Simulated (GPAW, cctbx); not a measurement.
# Structure factors of HgS by PBE, LDA, revPBE and r²SCAN

HgS in the cubic space group F4̄3m, with a = 6.012 Å. The same cell was run with PBE, LDA, revPBE and r²SCAN in GPAW, and the bars show how far three structure factors of the conventional cell lie from those by PBE. The cell and the atoms were relaxed with PBE first. Core electrons are frozen as in free atoms, for r²SCAN as in those by PBE.

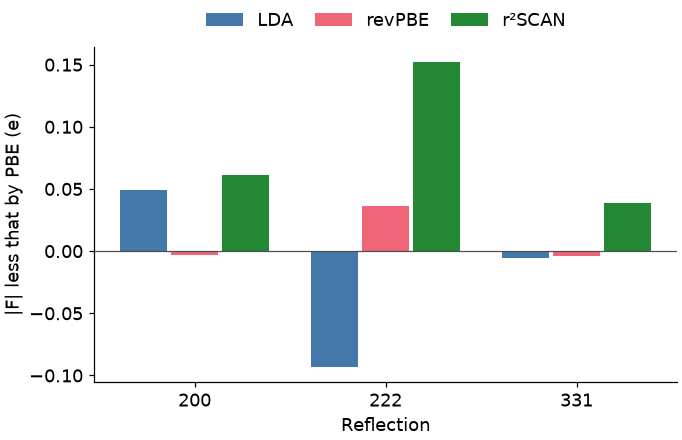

```
functional  F(200) (e)  F(222) (e)  F(331) (e)
       PBE     234.239     207.548     225.660
       LDA     234.288     207.455     225.654
    revPBE     234.236     207.584     225.656
    r²SCAN     234.300     207.700     225.699
```

The largest difference is 0.152 e, by r²SCAN on 222. For comparison, bonding itself changes |F| of 222 by 0.480 e with PBE, so the functional matters on that scale.

Values given without a source come from calculations.

Wall times of the underlying runs (HgS), on shared hosts:

| program | run | level | atoms | k-mesh | cutoff | hardware | runs | wall time |
| --- | --- | --- | --- | --- | --- | --- | --- | --- |
| GPAW | SCF and density | PBE | 2 | 6×6×6 | 450 eV | 4 MPI ranks of Arm Neoverse V1 | 1 | 5.8 s |
| GPAW | SCF and density | LDA | 2 | 6×6×6 | 450 eV | 4 MPI ranks of Arm Neoverse V1 | 1 | 5.1 s |
| cctbx | structure factors | – | – | – | – | 1 thread of Arm Neoverse V1 | 3 | 0.3 to 0.31 s each |
| GPAW | SCF and density | revPBE | 2 | 6×6×6 | 450 eV | 4 MPI ranks of Arm Neoverse V1 | 1 | 5.7 s |
| GPAW | SCF and density | r2SCAN | 2 | 6×6×6 | 450 eV | 4 MPI ranks of Arm Neoverse V1 | 1 | 10 s |

Each time is that of one step. Some steps read the files of earlier runs, which need not all be listed here.
